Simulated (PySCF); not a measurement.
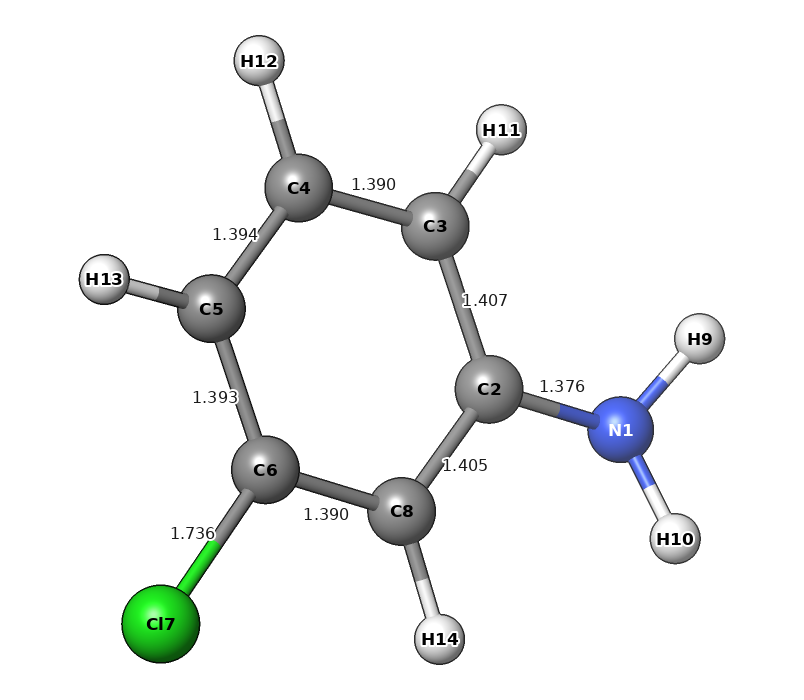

Bond lengths are marked in Å; every bond is drawn as one stick. Computed geometry: PBE0-D3(BJ)/def2-SVP optimisation. No frequency run is at hand to confirm it as a minimum.

### Which of the marked bonds are single, double, triple or aromatic?

N1–C2 single; C2–C3 aromatic; C2–C8 aromatic; C3–C4 aromatic; C4–C5 aromatic; C5–C6 aromatic; C6–Cl7 single; C6–C8 aromatic.

### Give the structure as SMILES.

Nc1cccc(Cl)c1

Time and hardware: the PBE0-D3(BJ)/def2-SVP geometry optimisation behind this (14 atoms in its input) took 42 s of wall time on one thread (processor not recorded).
